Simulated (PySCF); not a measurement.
# C2H8SSi: magnetic properties

Aim: compute the magnetic properties of C2H8SSi (`CSC[SiH3]`).

Computed with PySCF 2.14.0 and routines of our own; the level stands in each step. Atoms count from 0.

## 1. The starting structure

12 atoms, charge 0, multiplicity 1; geometry from: GFN2-xTB.

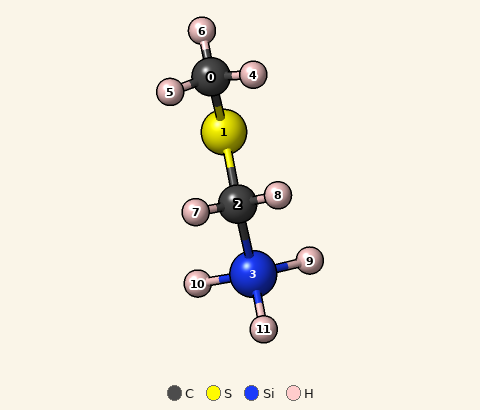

The starting geometry (carbon dark grey, sulfur yellow, silicon blue, hydrogen pink).

## 2. Magnetic properties: GIAO PBE0/pcSseg-1

The job: settings as JSON, then the geometry in Å.

```
{"job": {"kind": "mag", "xc": "PBE0", "basis": "pcSseg-1", "isotopologues": 4}, "charge": 0, "multiplicity": 1}
C      2.296107     0.327058     0.262278
S      0.795444    -0.057438     1.212526
C     -0.423483     0.001987    -0.136381
Si    -2.169738    -0.369269     0.530776
H      2.197356     1.309953    -0.191404
H      2.447836    -0.432491    -0.500418
H      3.123246     0.321434     0.964335
H     -0.120973    -0.730024    -0.884864
H     -0.372151     0.995122    -0.581991
H     -2.520146     0.639156     1.527853
H     -2.178667    -1.709088     1.112611
H     -3.073633    -0.297085    -0.620701
```

With the program's defaults for keys left out, this is: GIAO PBE0/pcSseg-1 magnetisability, rotational g tensor and spin-rotation constants, non-relativistic, gas phase.

The run is started by

```console
> OMP_NUM_THREADS=1 python excited_run.py task.json out
```

This one command runs all jobs of the session in turn.

The program printed:

```text
coarse grid: 10384 points
cycle   1  E = -768.2505800630  dE =  3.879e-02  |g| = 2.496e-01  |ddm| = 2.979e+00
cycle   2  E = -768.2539775427  dE = -3.397e-03  |g| = 2.347e-01  |ddm| = 5.281e-01
cycle   3  E = -768.2680002108  dE = -1.402e-02  |g| = 3.998e-02  |ddm| = 2.333e-01
cycle   4  E = -768.2683783574  dE = -3.781e-04  |g| = 1.527e-02  |ddm| = 5.817e-02
cycle   5  E = -768.2684371048  dE = -5.875e-05  |g| = 3.524e-03  |ddm| = 2.091e-02
cycle   6  E = -768.2684398226  dE = -2.718e-06  |g| = 1.165e-03  |ddm| = 4.009e-03
final grid: 89064 points
cycle   7  E = -768.2938052744  dE = -1.145e-05  |g| = 7.864e-03  |ddm| = 1.779e-02
cycle   8  E = -768.2937951220  dE =  1.015e-05  |g| = 1.005e-02  |ddm| = 1.391e-02
cycle   9  E = -768.2938202973  dE = -2.518e-05  |g| = 3.490e-04  |ddm| = 8.391e-03
cycle  10  E = -768.2938203297  dE = -3.237e-08  |g| = 9.478e-05  |ddm| = 5.296e-04
cycle  11  E = -768.2938203315  dE = -1.803e-09  |g| = 4.631e-05  |ddm| = 1.124e-04
cycle  12  E = -768.2938203321  dE = -5.695e-10  |g| = 6.989e-06  |ddm| = 4.847e-05
converged SCF energy = -768.2938203321

Magnetisability tensor (1e-30 J/T^2)
    -1124.58      -15.02        6.99
      -15.02    -1033.29        8.65
        6.99        8.65    -1073.21
isotropic -1077.02   principal values   -1128.24  -1073.24  -1029.59
isotropic susceptibility -64.860 1e-6 cm^3/mol

Inertial axes            a          b          c
rot. const./GHz     14.6726     1.8827     1.7388
chi total           -67.810    -64.766    -62.003
chi diamagnetic    -180.367   -742.957   -795.384
chi paramagnetic    112.558    678.191    733.381
quadrupole/D A        4.300     -1.900     -2.400
g nuclear            0.7181     0.5930     0.5907
g electronic        -0.7759    -0.5998    -0.5991
g total             -0.0578    -0.0069    -0.0084

Spin-rotation constants (kHz, H = +C I.J)
atom  isotope        aa         bb         cc
  4     1H       -1.526     -0.120     -0.032
  5     1H       -1.526     -0.119     -0.033
  6     1H       -0.368     -0.102     -0.194
  7     1H       -1.405     -0.135     -0.049
  8     1H       -1.405     -0.135     -0.049
  9     1H       -1.362     -0.097     -0.009
 10     1H       -1.362     -0.097     -0.008
 11     1H       -0.598     -0.021     -0.163
  0    13C*       1.985      0.282      0.302
  1    33S*       1.878      0.496      0.494
  2    13C*       2.116      0.246      0.272
  3   29Si*      -7.524     -1.054     -0.956
* in the singly substituted isotopologue

Isotopologues: g along a, b, c
2H    at 4,5,6,7,8,9,10    -0.0413    -0.0058    -0.0072
13C   at 0                 -0.0576    -0.0067    -0.0082
34S   at 1                 -0.0565    -0.0069    -0.0083
13C   at 2                 -0.0570    -0.0069    -0.0084
```

It took 13 s on 1 thread of Arm Neoverse V1, shared host; peak memory 0.55 GiB.

From this job:

| quantity | value |
| --- | --- |
| magnetisability | -1077·10⁻³⁰ J/T² |
| molar susceptibility | -64.9·10⁻⁶ cm³/mol |
| rotational g (a, b, c) | -0.0578, -0.0069, -0.0084 |

Orbitals, density, ELF and potential are computed afterwards from the orbital file.

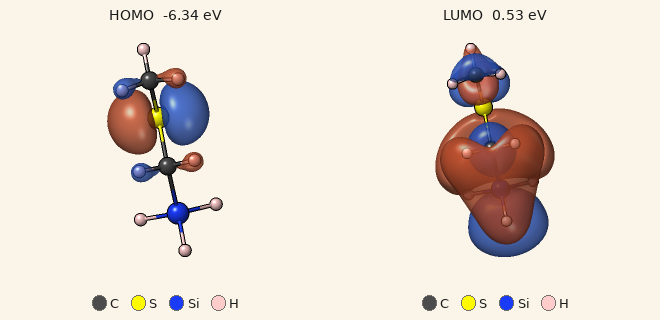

Frontier orbitals at PBE0/pcSseg-1; each surface holds 70 % of the orbital's density, blue and red mark the sign.

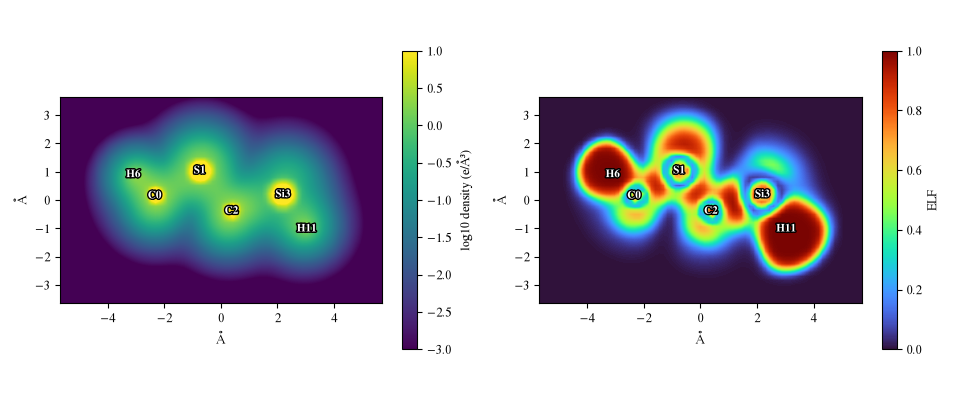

Density (left) and ELF (right) in a plane through or near 6 of the atoms.

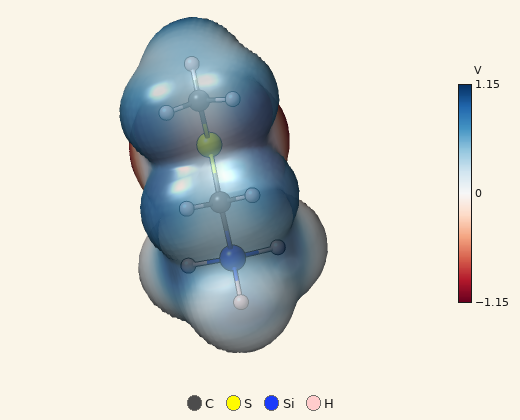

Electrostatic potential on the surface of density 0.002 e/bohr³; red is low, blue high. It runs from -1.15 V near S1 to 0.98 V near H11.

## 3. Magnetic properties: GIAO BLYP/pcseg-1

Settings changed since step 2:

```diff
@@ -1,2 +1,2 @@
-{"job": {"kind": "mag", "xc": "PBE0", "basis": "pcSseg-1", "isotopologues": 4}, "charge": 0, "multiplicity": 1}
+{"job": {"kind": "mag", "xc": "BLYP", "basis": "pcseg-1", "scf": {"guess": "atom"}}, "charge": 0, "multiplicity": 1}
 C      2.296107     0.327058     0.262278
```

With the program's defaults for keys left out, this is: GIAO BLYP/pcseg-1 magnetisability, rotational g tensor and spin-rotation constants, non-relativistic, gas phase.

The program printed:

```text
final grid: 89064 points
cycle   1  E = -768.1832320226  dE =  7.686e-01  |g| = 1.231e+00  |ddm| = 3.825e+00
cycle   2  E = -767.4457015251  dE =  7.375e-01  |g| = 1.879e+00  |ddm| = 3.443e+00
cycle   3  E = -768.5750859075  dE = -1.129e+00  |g| = 2.154e-01  |ddm| = 2.691e+00
cycle   4  E = -768.5866081109  dE = -1.152e-02  |g| = 1.152e-01  |ddm| = 4.600e-01
cycle   5  E = -768.5899391225  dE = -3.331e-03  |g| = 4.751e-02  |ddm| = 1.749e-01
cycle   6  E = -768.5905654721  dE = -6.263e-04  |g| = 7.871e-03  |ddm| = 6.129e-02
cycle   7  E = -768.5905855849  dE = -2.011e-05  |g| = 2.336e-03  |ddm| = 1.592e-02
cycle   8  E = -768.5905871676  dE = -1.583e-06  |g| = 6.682e-04  |ddm| = 4.277e-03
cycle   9  E = -768.5905873115  dE = -1.439e-07  |g| = 7.490e-05  |ddm| = 1.139e-03
cycle  10  E = -768.5905873136  dE = -2.069e-09  |g| = 1.789e-05  |ddm| = 1.676e-04
cycle  11  E = -768.5905873137  dE = -1.183e-10  |g| = 2.766e-06  |ddm| = 3.543e-05
converged SCF energy = -768.5905873137

Magnetisability tensor (1e-30 J/T^2)
    -1084.78      -13.16        7.64
      -13.16    -1006.67        8.18
        7.64        8.18    -1043.71
isotropic -1045.05   principal values   -1088.70  -1043.13  -1003.33
isotropic susceptibility -62.935 1e-6 cm^3/mol

Inertial axes            a          b          c
rot. const./GHz     14.6726     1.8827     1.7388
chi total           -65.395    -62.986    -60.422
chi diamagnetic    -180.608   -743.501   -795.920
chi paramagnetic    115.212    680.515    735.498
quadrupole/D A        3.961     -1.725     -2.237
g nuclear            0.7181     0.5930     0.5907
g electronic        -0.7942    -0.6019    -0.6008
g total             -0.0761    -0.0089    -0.0101

Spin-rotation constants (kHz, H = +C I.J)
atom  isotope        aa         bb         cc
  4     1H       -1.532     -0.122     -0.031
  5     1H       -1.533     -0.121     -0.032
  6     1H       -0.318     -0.104     -0.199
  7     1H       -1.411     -0.134     -0.045
  8     1H       -1.411     -0.134     -0.045
  9     1H       -1.376     -0.099     -0.009
 10     1H       -1.376     -0.099     -0.008
 11     1H       -0.593     -0.021     -0.166
  0    13C*       1.958      0.287      0.304
  1    33S*       2.272      0.548      0.543
  2    13C*       2.124      0.262      0.285
  3   29Si*      -7.839     -1.095     -0.986
* in the singly substituted isotopologue
```

Run time: 10 s. Hardware: 1 thread of Arm Neoverse V1, shared host; peak memory 0.54 GiB.

From this job:

| quantity | value |
| --- | --- |
| magnetisability | -1045·10⁻³⁰ J/T² |
| molar susceptibility | -62.9·10⁻⁶ cm³/mol |
| rotational g (a, b, c) | -0.0761, -0.0089, -0.0101 |

## 4. Magnetic properties: common gauge origin revPBE/6-31G

Settings changed since step 3:

```diff
@@ -1,2 +1,2 @@
-{"job": {"kind": "mag", "xc": "BLYP", "basis": "pcseg-1", "scf": {"guess": "atom"}}, "charge": 0, "multiplicity": 1}
+{"job": {"kind": "mag", "xc": "revPBE", "basis": "6-31G", "gauge": [0, 0, 0]}, "charge": 0, "multiplicity": 1}
 C      2.296107     0.327058     0.262278
```

Method: common gauge origin revPBE/6-31G magnetisability, rotational g tensor and spin-rotation constants, non-relativistic, gas phase.

The program printed:

```text
coarse grid: 10384 points
cycle   1  E = -768.4567394504  dE =  6.806e-02  |g| = 3.655e-01  |ddm| = 3.121e+00
cycle   2  E = -768.4151450181  dE =  4.159e-02  |g| = 5.307e-01  |ddm| = 1.010e+00
cycle   3  E = -768.4951702746  dE = -8.003e-02  |g| = 6.442e-02  |ddm| = 6.018e-01
cycle   4  E = -768.4964346478  dE = -1.264e-03  |g| = 2.226e-02  |ddm| = 1.432e-01
cycle   5  E = -768.4965906177  dE = -1.560e-04  |g| = 5.108e-03  |ddm| = 3.615e-02
cycle   6  E = -768.4965973275  dE = -6.710e-06  |g| = 1.895e-03  |ddm| = 8.386e-03
final grid: 89064 points
cycle   7  E = -768.4240965058  dE =  2.215e-05  |g| = 1.433e-02  |ddm| = 2.930e-02
cycle   8  E = -768.4239783264  dE =  1.182e-04  |g| = 2.478e-02  |ddm| = 4.311e-02
cycle   9  E = -768.4241539954  dE = -1.757e-04  |g| = 8.055e-04  |ddm| = 2.863e-02
cycle  10  E = -768.4241542058  dE = -2.104e-07  |g| = 3.000e-04  |ddm| = 1.475e-03
cycle  11  E = -768.4241542318  dE = -2.605e-08  |g| = 4.407e-05  |ddm| = 4.234e-04
cycle  12  E = -768.4241542325  dE = -6.821e-10  |g| = 1.048e-05  |ddm| = 8.898e-05
converged SCF energy = -768.4241542325

Magnetisability tensor (1e-30 J/T^2)
    -2284.61      876.69      413.85
      876.69    -8680.39      -21.44
      413.85      -21.44    -8345.08
isotropic -6436.69   principal values   -8811.62  -8358.59  -2139.88
isotropic susceptibility -387.627 1e-6 cm^3/mol

Inertial axes            a          b          c
rot. const./GHz     14.6726     1.8827     1.7388
chi total          -128.969   -503.263   -530.648
chi diamagnetic    -179.839   -742.309   -794.890
chi paramagnetic     50.869    239.046    264.242
quadrupole/D A        4.349     -2.056     -2.293
g nuclear            0.7181     0.5930     0.5907
g electronic        -0.3507    -0.2114    -0.2158
g total              0.3674     0.3815     0.3749

Spin-rotation constants (kHz, H = +C I.J)
atom  isotope        aa         bb         cc
  4     1H       -0.990     -0.065      0.025
  5     1H       -0.985     -0.068      0.020
  6     1H       -1.824      1.210      0.849
  7     1H       -0.576     -0.960     -0.734
  8     1H       -0.575     -0.959     -0.734
  9     1H       -1.272     -0.109     -0.056
 10     1H       -1.272     -0.109     -0.055
 11     1H       -0.837      1.013      0.802
  0    13C*       0.921      0.228      0.195
  1    33S*       2.757      0.515      0.485
  2    13C*       0.743     -0.230     -0.221
  3   29Si*      -7.028     -0.859     -0.752
* in the singly substituted isotopologue
```

Wall time 4.4 s (1 thread of Arm Neoverse V1, shared host); peak memory 0.44 GiB.

A normal end doesn't make this result sound: a common gauge origin replaces GIAOs, so the magnetic properties depend on where the origin lies.

## 5. Magnetic properties side by side

| level | ξ (10⁻³⁰ J/T²) | g(a) | g(b) | gap (eV) | functions | time |
| --- | --- | --- | --- | --- | --- | --- |
| GIAO PBE0/pcSseg-1 | -1077 | -0.0578 | -0.0069 | 6.87 | 122 | 13 s |
| GIAO BLYP/pcseg-1 | -1045 | -0.0761 | -0.0089 | 4.73 | 104 | 10 s |

## 6. What came out

| quantity | value |
| --- | --- |
| magnetisability (step 2, GIAO PBE0/pcSseg-1) | -1077·10⁻³⁰ J/T² |
| molar susceptibility (step 2, GIAO PBE0/pcSseg-1) | -64.9·10⁻⁶ cm³/mol |
| rotational g (a, b, c) (step 2, GIAO PBE0/pcSseg-1) | -0.0578, -0.0069, -0.0084 |
| surface potential, least and greatest | -1.15 V and 0.98 V |
| magnetisability over the levels | -1077 to -1045·10⁻³⁰ J/T² |
| runs | 0 failed, 1 ended on unsound input |

In words: The magnetisability spreads by 3.0 % over 2 levels of like cost. Two levels can agree by chance, so this spread shows no convergence. Vibrational averaging and real surroundings are missing from these values.
